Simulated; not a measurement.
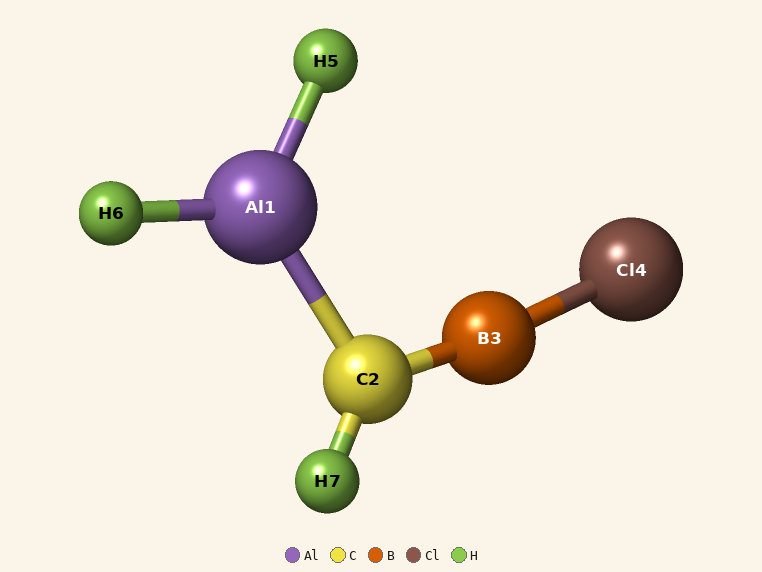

Numbered structure. The geometry was computed by an optimisation with PBE0-D4/def2-TZVP. No frequency run is at hand to confirm it as a minimum.

Give the bond lengths.

```tsv
bond	length (Å)
Al1–C2	1.918
Al1–H5	1.588
Al1–H6	1.585
C2–B3	1.368
C2–H7	1.080
B3–Cl4	1.682
```

Run time: the PBE0-D4/def2-TZVP run behind this (7 atoms in its input) took 22 s of wall time on 2 threads of Arm Neoverse V2. The host was shared with other jobs. The program was a development build.
